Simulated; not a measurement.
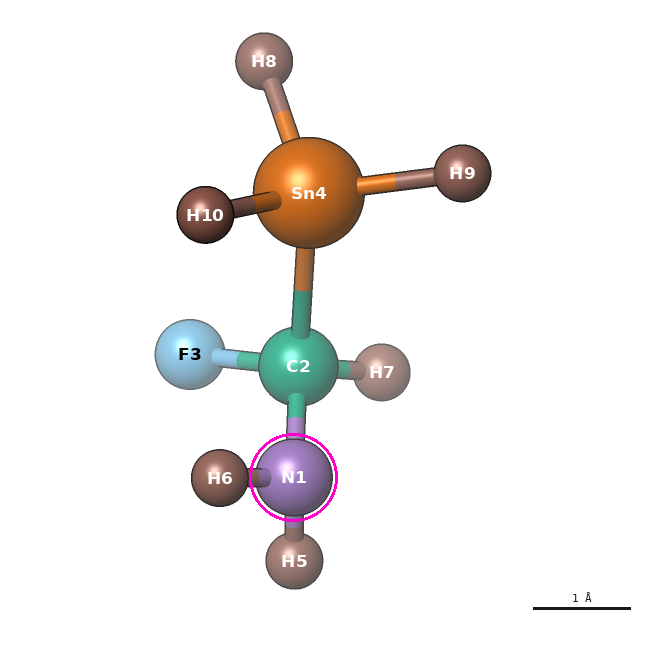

Orthographic view. Depth is shown by fading: the farther an atom, the more it takes the colour of the background. The computed structure is the end point of a PBE0-D4/def2-TZVP optimisation. No frequency run is at hand to confirm it as a minimum.

Name the neighbours of the circled atom.

The circled atom is N1; it is bonded to C2, H5, H6.

Of N1 and H6, which is nearer the viewer?

H6; the bond to N1 points away from the viewer, so it looks shorter than its 1.01 Å.

What is the shortest path along bonds from the circled atom to H10?

N1–C2–Sn4–H10, 3 bonds; through space the two are 3.35 Å apart.

Which atom is nearest the viewer?

H10, 1.8 Å in front of the mean position.

Cost: the PBE0-D4/def2-TZVP relaxation behind this (10 atoms in its input) took 28 s of wall time on 4 threads of Arm Neoverse V2. The host was shared, and the program was a development build.
